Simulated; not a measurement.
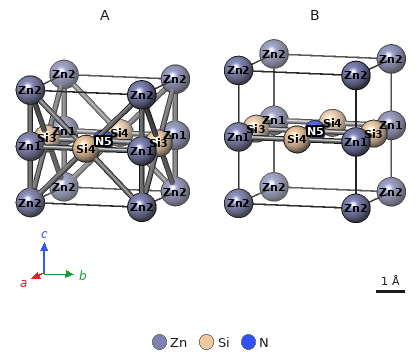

Two geometries of crystalline Zn2Si2N (a generated structure, set up in P4/mmm) (coarse preliminary run), drawn at one scale. One is the start of a relaxation, the other its converged end. The picture is a ball-and-stick view of the cell of the calculation, seen slightly off an axis.

Level of theory: DFT PBE, scalar-relativistic, plane waves, PAW. Settings: plane-wave cutoff 420 eV; k-point mesh 4 × 4 × 4; occupations gaussian; smearing width 0.1 eV; no spin polarisation; cell and atoms relaxed; force threshold 0.04 eV/Å; at most 70 steps.

Which one is relaxed?

Answer. Structure B is the relaxed one. After 8 accepted moves (10 points after the start) the energy has fallen by 1.288 eV per cell of the calculation. All forces vanish by symmetry, so only the cell relaxes. Pressure: 24.33 GPa at the start and −0.06 GPa at the end. The SCF was repeated twice at an unchanged geometry on a basis and grid sized afresh for the cell, which shifted the energy by 60.2 meV per cell of the calculation at most. No atom moves by more than 0.005 Å relative to the cell. Cell: a = b 4.237 → 4.463 Å (+5.3 %), c 4.134 → 4.888 Å (+18.2 %). Volume +31.2 %. Near-neighbour distances that change, for instance: Zn1–Zn2 2.067 → 2.444 Å, Zn2–Si3 2.960 → 3.310 Å, Zn1–Si3 2.119 → 2.232 Å, Si3–N5 2.119 → 2.232 Å. The space group stays P4/mmm (No. 123). The run took 17 s on 1 thread of Intel(R) Xeon(R) 6975P-C (Granite Rapids), with other jobs on the host, peak memory 0.44 GiB.

Limits of the set-up: the k-point mesh may be coarse for a cell with partly filled bands.
